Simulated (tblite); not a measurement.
## Run report: C$_{2}$H$_{5}$AlO$_{3}$, geometry relaxation

System: C$_{2}$H$_{5}$AlO$_{3}$, multiplicity 3, SMILES C[C][O][Al]([OH])[OH].
Method: GFN2-xTB geometry optimisation, gas phase (tblite 0.8.0).

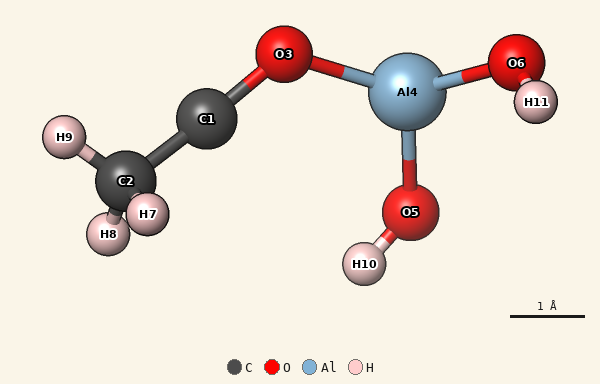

Figure 1. The input geometry (ball-and-stick view, seen at a tilt; atoms are numbered from 1 in the order of the input). Sticks mark near contacts. Bond lengths as drawn: Al–O 1.87 to 1.89 Å, C–C 1.46 Å, C–H 1.02 to 1.05 Å, C–O 1.39 Å and H–O 0.95 Å.

**The input**
```
{"job": {"kind": "relax", "xc": "GFN2-xTB", "basis": "xTB"}, "charge": 0, "multiplicity": 3}
C      1.065564     0.585807     0.898199
C      1.919373     0.627249     2.082502
O      0.271616     0.343968    -0.216378
Al    -1.489704     0.949334    -0.417489
O     -1.978459     2.411924     0.644157
O     -2.790256    -0.401178    -0.648842
H      1.544607    -0.034558     2.768545
H      1.948448     1.583882     2.483679
H      2.886361     0.329456     1.819334
H     -1.547458     2.679055     1.443236
H     -3.159415    -0.911990     0.066398
```

The first line tells a small driver script what to run in tblite; the rest is the geometry in Å.

Launched with:
```bash
OMP_NUM_THREADS=1 python <driver script> task.json out
```

**Log**
```
step      E/eV     max force
  0    -544.93488    5.100
  1    -545.79771    2.123
  2    -546.16146    2.170
  3    -546.44243    2.072
  4    -546.58096    1.299
  5    -546.72296    1.247
  6    -546.79681    1.329
  7    -546.89894    1.026
  8    -546.94729    0.746
  9    -546.98601    0.804
 10    -547.04605    1.246
 11    -547.11667    1.079
 12    -547.15668    0.448
 13    -547.17311    0.401
 14    -547.19182    0.624
 15    -547.22439    0.905
 16    -547.24794    0.721
 17    -547.26579    0.319
 18    -547.27886    0.372
 19    -547.29299    0.745
 20    -547.31533    0.819
 21    -547.33670    0.389
 22    -547.34537    0.223
 23    -547.34702    0.495
 24    -547.35421    0.233
 25    -547.35849    0.157
 26    -547.36750    0.202
 27    -547.37070    0.189
 28    -547.37277    0.099
 29    -547.37342    0.076
 30    -547.37407    0.072
 31    -547.37559    0.119
 32    -547.37720    0.148
 33    -547.37887    0.127
 34    -547.38041    0.142
 35    -547.38227    0.136
 36    -547.38438    0.143
 37    -547.38617    0.111
 38    -547.38723    0.082
 39    -547.38775    0.092
 40    -547.38832    0.103
 41    -547.38907    0.084
 42    -547.39072    0.115
 43    -547.39108    0.090
 44    -547.39202    0.057
 45    -547.39281    0.078
 46    -547.39372    0.077
 47    -547.39440    0.237
 48    -547.39494    0.086
 49    -547.39562    0.083
 50    -547.39656    0.066
 51    -547.39689    0.067
 52    -547.39734    0.046
 53    -547.39760    0.053
 54    -547.39796    0.067
 55    -547.39841    0.073
 56    -547.39903    0.088
 57    -547.39974    0.083
 58    -547.40061    0.074
 59    -547.40157    0.091
 60    -547.40228    0.124
 61    -547.40249    0.050
 62    -547.40276    0.059
 63    -547.40289    0.048
 64    -547.40308    0.029
 65    -547.40319    0.035
 66    -547.40335    0.034
 67    -547.40349    0.038
 68    -547.40368    0.040
 69    -547.40388    0.045
 70    -547.40407    0.050
 71    -547.40427    0.035
 72    -547.40445    0.027
 73    -547.40457    0.042
 74    -547.40465    0.046
 75    -547.40474    0.043
 76    -547.40490    0.044
 77    -547.40526    0.051
 78    -547.40591    0.060
 79    -547.40674    0.077
 80    -547.40741    0.079
 81    -547.40781    0.040
 82    -547.40798    0.029
 83    -547.40805    0.028
 84    -547.40810    0.021
 85    -547.40815    0.019
 86    -547.40819    0.017
 87    -547.40823    0.018
 88    -547.40830    0.026
 89    -547.40842    0.035
 90    -547.40864    0.037
 91    -547.40893    0.038
 92    -547.40918    0.038
 93    -547.40935    0.032
 94    -547.40944    0.025
 95    -547.40954    0.025
 96    -547.40967    0.033
 97    -547.40988    0.049
 98    -547.41019    0.055
 99    -547.41065    0.074
100    -547.41119    0.062
101    -547.41166    0.121
102    -547.41171    0.099
103    -547.41234    0.051
104    -547.41259    0.045
105    -547.41291    0.113
106    -547.41318    0.034
107    -547.41331    0.028
108    -547.41350    0.032
109    -547.41368    0.039
110    -547.41405    0.043
111    -547.41460    0.057
112    -547.41541    0.078
113    -547.41633    0.105
114    -547.41725    0.171
115    -547.41763    0.157
116    -547.41903    0.149
117    -547.42025    0.108
118    -547.42209    0.060
119    -547.42304    0.115
120    -547.42405    0.186
121    -547.42507    0.145
122    -547.42630    0.096
123    -547.42732    0.102
124    -547.42899    0.079
125    -547.43016    0.149
126    -547.43027    0.208
127    -547.43138    0.165
128    -547.43249    0.095
129    -547.43310    0.077
130    -547.43436    0.091
131    -547.43525    0.088
132    -547.43592    0.081
133    -547.43641    0.082
134    -547.43699    0.098
135    -547.43728    0.037
136    -547.43745    0.022
137    -547.43758    0.021
138    -547.43765    0.022
139    -547.43776    0.023
140    -547.43791    0.026
141    -547.43816    0.046
142    -547.43846    0.066
143    -547.43876    0.094
144    -547.43908    0.106
145    -547.43948    0.082
146    -547.43987    0.059
147    -547.44027    0.050
148    -547.44067    0.051
149    -547.44101    0.051
150    -547.44134    0.049
151    -547.44166    0.063
152    -547.44186    0.047
153    -547.44208    0.041
154    -547.44223    0.032
155    -547.44234    0.017
156    -547.44240    0.011
157    -547.44243    0.006
```

**Trajectory as extended XYZ (Å, eV, eV/Å), 10 of the 28 frames kept, from step=0 to step=157**
```
11
Properties=species:S:1:pos:R:3:forces:R:3 step=0 energy=-544.93488
C     1.0656    0.5858    0.8982   -1.9030  -0.4090  -4.4290
C     1.9194    0.6272    2.0825   -1.5490  -0.1140  -2.5200
O     0.2716    0.3440   -0.2164    1.9510   1.1090   4.5800
Al   -1.4897    0.9493   -0.4175   -1.9690  -0.4690   1.5330
O    -1.9785    2.4119    0.6442    0.7090  -2.0470  -1.5220
O    -2.7903   -0.4012   -0.6488    1.9230   1.8940   0.1750
H     1.5446   -0.0346    2.7685   -0.8860  -1.7230   2.1010
H     1.9484    1.5839    2.4837    0.0310   1.9000   0.6940
H     2.8864    0.3295    1.8193    1.6320  -0.4190  -0.5350
H    -1.5475    2.6791    1.4432    0.0430   0.1880   0.0650
H    -3.1594   -0.9120    0.0664    0.0180   0.0900  -0.1430
11
Properties=species:S:1:pos:R:3:forces:R:3 step=18 energy=-547.27886
C     1.3025    0.6403    0.5583   -0.1320  -0.0550   0.0300
C     1.8562    0.6211    1.9215    0.2240  -0.0230   0.2960
O     0.2087    0.1935    0.1331   -0.0750   0.2090   0.0020
Al   -1.5058    0.8201    0.0833    0.1040  -0.0030  -0.0730
O    -1.7733    2.3233    0.7464    0.1230  -0.1530   0.1340
O    -2.5331   -0.3593   -0.4740    0.0990   0.0990   0.2240
H     1.2895   -0.0787    2.5568    0.1240   0.1980  -0.1070
H     1.8652    1.6166    2.3836   -0.2830  -0.0490  -0.1310
H     2.9076    0.3290    1.9115   -0.0420  -0.2000  -0.1090
H    -1.7277    3.0339    1.3707   -0.0860   0.0570  -0.1240
H    -3.2192   -0.9767   -0.2679   -0.0580  -0.0800  -0.1410
11
Properties=species:S:1:pos:R:3:forces:R:3 step=36 energy=-547.38438
C     1.2973    0.5976    0.5483    0.0400  -0.0030   0.0690
C     1.8684    0.6026    1.9074    0.0430  -0.0250   0.1060
O     0.1848    0.1911    0.1444   -0.0200   0.0580   0.0070
Al   -1.4944    0.8366    0.1732   -0.0050  -0.0880   0.0260
O    -1.5906    2.3343    0.8797   -0.0260   0.0650   0.0070
O    -2.5695   -0.3358   -0.2514   -0.0910  -0.0260  -0.0460
H     1.3033   -0.0713    2.5650    0.0700   0.0400  -0.0850
H     1.8289    1.6121    2.3352    0.0100  -0.0900  -0.1110
H     2.9142    0.2913    1.8793   -0.0810   0.0280   0.0260
H    -1.9203    3.1414    1.2493   -0.0110  -0.0030  -0.0170
H    -3.1514   -1.0370   -0.5070    0.0710   0.0440   0.0160
11
Properties=species:S:1:pos:R:3:forces:R:3 step=54 energy=-547.39796
C     1.3016    0.5424    0.5677   -0.0110  -0.0110  -0.0110
C     1.9092    0.5719    1.9088    0.0050  -0.0030  -0.0190
O     0.1519    0.1876    0.2034    0.0150   0.0100   0.0380
Al   -1.5092    0.8445    0.2333   -0.0440   0.0120  -0.0080
O    -1.6478    2.3642    0.8828    0.0260   0.0150  -0.0190
O    -2.6616   -0.2433   -0.2321    0.0130  -0.0600  -0.0280
H     1.3706   -0.0949    2.5894    0.0210  -0.0070   0.0010
H     1.8663    1.5900    2.3064    0.0010  -0.0050   0.0060
H     2.9556    0.2762    1.8610   -0.0010  -0.0090   0.0070
H    -2.0416    3.1760    1.1670   -0.0350   0.0250   0.0140
H    -3.0242   -1.0517   -0.5642    0.0110   0.0340   0.0180
11
Properties=species:S:1:pos:R:3:forces:R:3 step=72 energy=-547.40445
C     1.2952    0.4928    0.5975   -0.0040   0.0160  -0.0010
C     1.9538    0.5321    1.9138   -0.0020  -0.0040  -0.0030
O     0.1122    0.2116    0.2795    0.0100  -0.0060  -0.0040
Al   -1.5365    0.8974    0.2392   -0.0050  -0.0070   0.0150
O    -1.7370    2.4331    0.8361    0.0080   0.0130  -0.0010
O    -2.6444   -0.2294   -0.2460    0.0100  -0.0050   0.0030
H     1.4622   -0.1479    2.6174    0.0040   0.0080  -0.0040
H     1.9048    1.5499    2.3131   -0.0100  -0.0180   0.0190
H     3.0037    0.2586    1.8252   -0.0090   0.0000  -0.0140
H    -2.1779    3.2239    1.1140   -0.0060  -0.0110  -0.0170
H    -2.9653   -1.0591   -0.5665    0.0040   0.0150   0.0080
11
Properties=species:S:1:pos:R:3:forces:R:3 step=90 energy=-547.40864
C     1.3021    0.5601    0.6211   -0.0080   0.0230  -0.0130
C     1.9866    0.4950    1.9230    0.0150  -0.0290  -0.0160
O     0.1186    0.2749    0.3037    0.0110  -0.0190   0.0140
Al   -1.5419    0.9209    0.2757    0.0000   0.0120  -0.0060
O    -1.7955    2.4817    0.7811   -0.0030   0.0260   0.0030
O    -2.6255   -0.2281   -0.2058    0.0050   0.0210   0.0180
H     1.5373   -0.2739    2.5595   -0.0130   0.0080   0.0190
H     1.9161    1.4621    2.4308   -0.0230  -0.0190  -0.0030
H     3.0414    0.2658    1.7829    0.0060   0.0190  -0.0030
H    -2.3048    3.2591    0.9637    0.0110  -0.0070   0.0010
H    -2.9637   -1.0547   -0.5124    0.0000  -0.0350  -0.0120
11
Properties=species:S:1:pos:R:3:forces:R:3 step=108 energy=-547.41350
C     1.2920    0.6057    0.6168    0.0040  -0.0220  -0.0030
C     1.9735    0.4421    1.9119    0.0050   0.0080   0.0060
O     0.1031    0.3443    0.3023    0.0150  -0.0140  -0.0040
Al   -1.5621    0.9740    0.2968    0.0100   0.0070   0.0020
O    -1.8367    2.5589    0.6978    0.0100   0.0100   0.0110
O    -2.6115   -0.2406   -0.1057   -0.0120  -0.0130  -0.0190
H     1.6404   -0.4741    2.4111    0.0090   0.0030   0.0020
H     1.7409    1.2948    2.5592   -0.0170  -0.0140  -0.0050
H     3.0512    0.4002    1.7736    0.0040   0.0210   0.0010
H    -2.2930    3.3746    0.8486   -0.0140  -0.0120  -0.0040
H    -2.8270   -1.1170   -0.3889   -0.0140   0.0250   0.0130
11
Properties=species:S:1:pos:R:3:forces:R:3 step=126 energy=-547.43027
C     1.3419    0.5208    0.5541   -0.0050  -0.0140  -0.0280
C     1.9204    0.4445    1.9051   -0.0280  -0.0850  -0.1870
O     0.1550    0.2871    0.2120   -0.0400  -0.0620  -0.0500
Al   -1.4816    0.9751    0.2531    0.0070  -0.0380  -0.0050
O    -1.6744    2.5635    0.6910   -0.0020   0.0130  -0.0030
O    -2.6209   -0.1864   -0.0460   -0.0290  -0.1040  -0.0230
H     1.8378   -0.5691    2.3054   -0.0130  -0.0580   0.0520
H     1.3411    1.1201    2.5366   -0.0220   0.0810   0.1770
H     2.9643    0.7308    1.8995    0.1110   0.1000   0.0390
H    -2.1899    3.3385    0.8595   -0.0130   0.0550   0.0130
H    -2.9230   -1.0618   -0.2470    0.0320   0.1120   0.0150
11
Properties=species:S:1:pos:R:3:forces:R:3 step=144 energy=-547.43908
C     1.3269    0.5142    0.5437   -0.0060  -0.0060   0.0000
C     1.8919    0.4426    1.8992   -0.0180  -0.0130  -0.0060
O     0.1516    0.2468    0.1839    0.0340  -0.0110   0.0080
Al   -1.4725    0.9617    0.2518   -0.0190   0.0270   0.0000
O    -1.5974    2.5683    0.6522   -0.0230   0.0000   0.0080
O    -2.6474   -0.1737    0.0021   -0.0360  -0.0940  -0.0320
H     2.0577   -0.5963    2.2020    0.0180   0.0020   0.0060
H     1.1613    0.8870    2.5876   -0.0110   0.0140   0.0150
H     2.8333    0.9807    1.9675    0.0330   0.0050  -0.0090
H    -2.0641    3.3751    0.8200    0.0160  -0.0010  -0.0010
H    -2.9706   -1.0434   -0.1865    0.0110   0.0770   0.0100
11
Properties=species:S:1:pos:R:3:forces:R:3 step=157 energy=-547.44243
C     1.3096    0.4823    0.5647    0.0010  -0.0040  -0.0020
C     1.9078    0.4702    1.9078    0.0010   0.0000   0.0010
O     0.1338    0.1952    0.2267    0.0000   0.0000  -0.0010
Al   -1.4910    0.9274    0.2527   -0.0050   0.0000   0.0020
O    -1.5909    2.5274    0.6824    0.0010   0.0040   0.0000
O    -2.6695   -0.1863   -0.0598   -0.0020  -0.0060  -0.0010
H     2.0878   -0.5530    2.2532    0.0000  -0.0020  -0.0040
H     1.1991    0.9462    2.5977    0.0020   0.0040   0.0010
H     2.8518    1.0103    1.9216    0.0010   0.0010   0.0060
H    -2.0056    3.3608    0.8550    0.0010   0.0000  -0.0010
H    -3.0623   -1.0175   -0.2786    0.0010   0.0020   0.0000
```

**Key numbers**

```json
{"quantity": "outcome", "value": "converged"}
{"quantity": "total energy", "value": "−547.4424 eV"}
{"quantity": "hardware", "value": "1 CPU thread, shared host"}
{"quantity": "wall time", "value": "1.3 s"}
{"quantity": "peak memory", "value": "0.17 GiB"}
```

Hardware used: one thread of Arm Neoverse V1. The machine was shared with other jobs.
